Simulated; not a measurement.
A series of calculations on BHF$_{2}$

Part 1: Relaxation

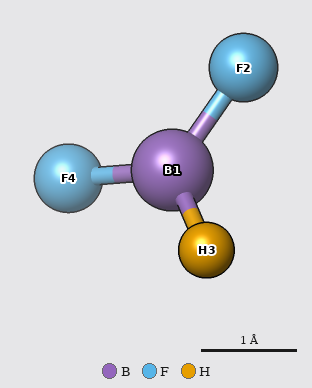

This is the input geometry for a relaxation of BHF2. Style: ball-and-stick. Shown at a tilt.

The run was meant to prepare an end point of a later path (reaction) calculation, from a guessed geometry; whether the relaxed structure still is that end point isn't judged here.

Theory: RKS PBE-D4/def2-SVP.

Input
```yaml
crystal:
  periodic: [false, false, false]
  atoms:
    - { symbol: B, position_ang: [0.303057, 0.0, 0.126556] }
    - { symbol: F, position_ang: [0.38248, 0.0, 1.441159] }
    - { symbol: H, position_ang: [1.329707, 0.0, -0.476938] }
    - { symbol: F, position_ang: [-0.891544, 0.0, -0.442077] }
basis:
  gaussian: { orbitals: def2-SVP }
hamiltonian:
  xc: pbe
  dispersion: d4
relax:
  f_tol: 0.03
  max_steps: 50
```

Launched with:
```bash
dft run input.yaml --threads 1 --pin off --max-ram 2048MiB --backend cpu --events-out ev --progress --plain --runs-dir out
```

**What does the optimiser find from here?**

The atom that moves furthest after the best rigid fit is H3 (0.040 Å). By element the largest moves are H 0.040 Å, F 0.034 Å, B 0.018 Å. Some distances before and after: B1–H3 1.191 → 1.211 Å, B1–F2 1.317 → 1.324 Å. Among the angles between lasting bonds that change: F2–B1–H3 117.0° → 121.0°, H3–B1–F4 124.1° → 121.1°. After 3 geometry steps the energy has fallen by 0.020 eV. The largest force component goes from 0.56 to 0.015 eV/Å.

The structure at the end:

```xyz
4

B     0.3132    0.0000    0.1410
F     0.3574    0.0000    1.4647
H     1.3300    0.0000   -0.5169
F    -0.8769    0.0000   -0.4401
```

Part 2: Relaxation

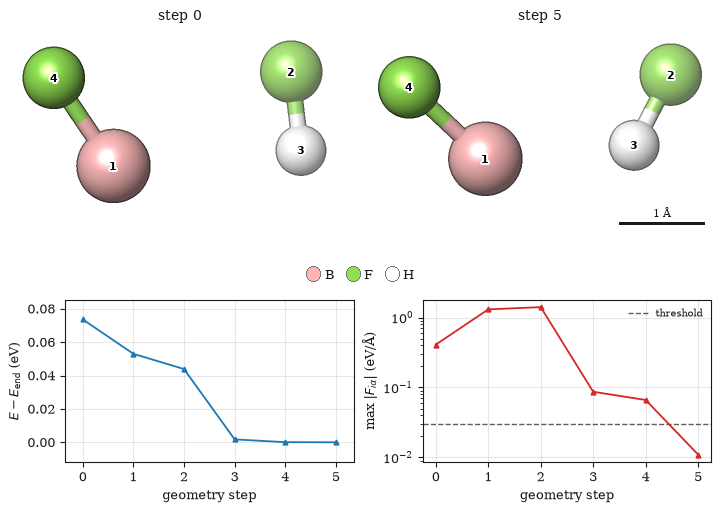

First and last geometry of a relaxation of BHF2, with the history of the run. Style: ball-and-stick. Shown at a tilt.

The run was meant to prepare an end point of a later path (reaction) calculation, from a guessed geometry; whether the relaxed structure still is that end point isn't judged here.

The calculation used RKS PBE-D4/def2-SVP. Set-up: no spin polarisation; force threshold 0.03 eV/Å; at most 50 steps.

Q: What do the curves and the structures tell?

A: It converged. The largest move after the best rigid fit is that of H3, 0.34 Å. Largest moves by element: H 0.34 Å, F 0.25 Å, B 0.17 Å. Some distances before and after: F2–H3 0.933 → 0.958 Å, B1–F4 1.275 → 1.270 Å. The energy falls by 0.074 eV in 5 geometry steps. Largest force component: 0.41 eV/Å at the start, 0.011 eV/Å at the end. Cost: 5.5 s on 1 thread of Arm Neoverse V1 (shared host), peak memory 0.099 GiB.

Limits of the set-up: the start holds two separate molecules, 2.4 Å apart at their closest, whose relative position is a soft coordinate.

Part 3: Path

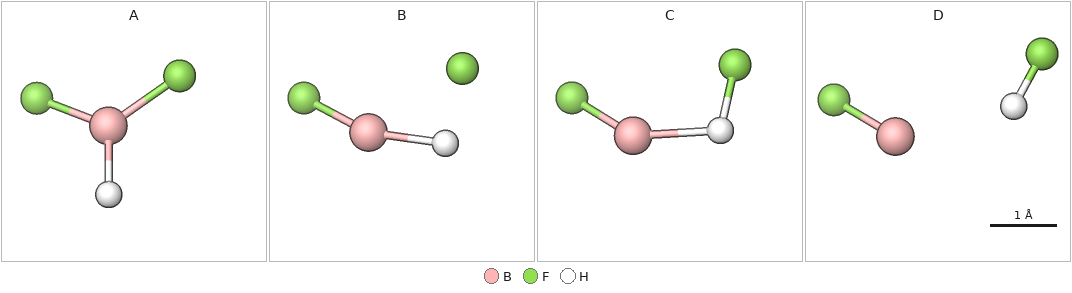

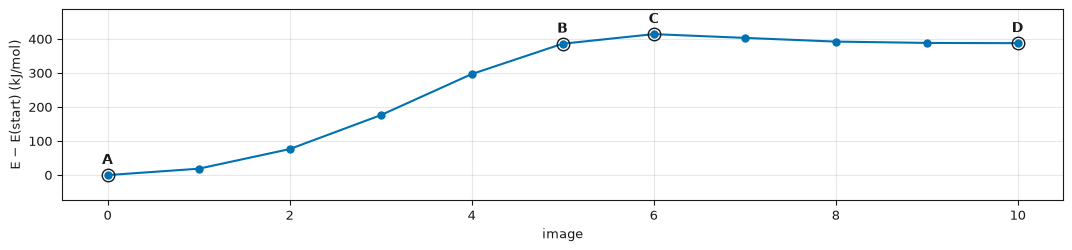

A search for the minimum-energy path of BHF2 by the nudged elastic band. Images are numbered from 0 (start) to 10 (end). Frames A to D are images 0, 5, 6, 10. A ball-and-stick model, seen at a tilt.

Theory: RKS PBE-D4/def2-SVP.

Input file:
```yaml
crystal:
  periodic: [false, false, false]
  atoms:
    - { symbol: B, position_ang: [0.313185, 0.0, 0.141018] }
    - { symbol: F, position_ang: [0.357226, 0.0, 1.464736] }
    - { symbol: H, position_ang: [1.330102, 0.0, -0.516825] }
    - { symbol: F, position_ang: [-0.876813, 0.0, -0.44023] }
basis:
  gaussian: { orbitals: def2-SVP }
hamiltonian:
  xc: pbe
  dispersion: d4
neb:
  order_check: false
  images: 9
  f_tol: 0.05
  max_iterations: 60
  final_atoms:
    - { symbol: B, position_ang: [-0.05855514, -0.00056538, -0.73858036] }
    - { symbol: F, position_ang: [1.18366869, 0.0001807, 1.50076727] }
    - { symbol: H, position_ang: [1.32519577, 0.00020381, 0.55295073] }
    - { symbol: F, position_ang: [-1.32660932, 0.00018086, -0.66643864] }
  initial_path:
    images:
      - { positions_ang: [[0.313185, 0.0, 0.141018], [0.357226, 0.0, 1.464736], [1.330102, 0.0, -0.516825], [-0.876813, 0.0, -0.44023]] }
      - { positions_ang: [[0.2502794, 0.0, 0.11328414], [0.46327541, 0.0, 1.41886433], [1.34157729, 0.0, -0.4016468], [-0.9314321, 0.0, -0.48180267]] }
      - { positions_ang: [[0.18737381, 0.0, 0.08555028], [0.56932483, 0.0, 1.37299266], [1.35305257, 0.0, -0.2864686], [-0.98605121, 0.0, -0.52337534]] }
      - { positions_ang: [[0.12446821, 0.0, 0.05781641], [0.67537424, 0.0, 1.32712099], [1.36452786, 0.0, -0.1712904], [-1.04067031, 0.0, -0.564948]] }
      - { positions_ang: [[0.06156261, 0.0, 0.03008255], [0.78142366, 0.0, 1.28124932], [1.37600314, 0.0, -0.0561122], [-1.09528941, 0.0, -0.60652067]] }
      - { positions_ang: [[-0.00134299, 0.0, 0.00234869], [0.88747307, 0.0, 1.23537765], [1.38747843, 0.0, 0.059066], [-1.14990852, 0.0, -0.64809334]] }
      - { positions_ang: [[-0.01278542, -0.00011308, -0.14583712], [0.9467122, 3.614e-05, 1.28845557], [1.3750219, 4.076e-05, 0.15784295], [-1.18524868, 3.617e-05, -0.6517624]] }
      - { positions_ang: [[-0.02422785, -0.00022615, -0.29402293], [1.00595132, 7.228e-05, 1.3415335], [1.36256537, 8.153e-05, 0.25661989], [-1.22058884, 7.234e-05, -0.65543146]] }
      - { positions_ang: [[-0.03567028, -0.00033923, -0.44220874], [1.06519044, 0.00010842, 1.39461142], [1.35010884, 0.00012229, 0.35539684], [-1.255929, 0.00010852, -0.65910052]] }
      - { positions_ang: [[-0.04711271, -0.0004523, -0.59039455], [1.12442957, 0.00014456, 1.44768934], [1.3376523, 0.00016305, 0.45417378], [-1.29126916, 0.00014469, -0.66276958]] }
      - { positions_ang: [[-0.05855514, -0.00056538, -0.73858036], [1.18366869, 0.0001807, 1.50076727], [1.32519577, 0.00020381, 0.55295073], [-1.32660932, 0.00018086, -0.66643864]] }
```

Launched with:
```bash
dft run input.yaml --threads 1 --pin off --max-ram 2048MiB --backend cpu --events-out ev --progress --plain --runs-dir out
```

Question: Read off the barrier and say what moves.

Answer: Forward barrier 414.3 kJ/mol, backward barrier 26.6 kJ/mol, with image 6 at the top; the reaction energy is +387.7 kJ/mol. Breaking: B–F (1.32 → 2.56 Å), B–H (1.21 → 1.89 Å). Forming: F–H (2.21 → 0.96 Å). The band is converged. At the top, the vibrational analysis gives one imaginary mode (939i cm⁻¹), as a transition state must have.

The run took 48 s on 1 thread of Arm Neoverse V1, on a shared host, peak memory 0.091 GiB.
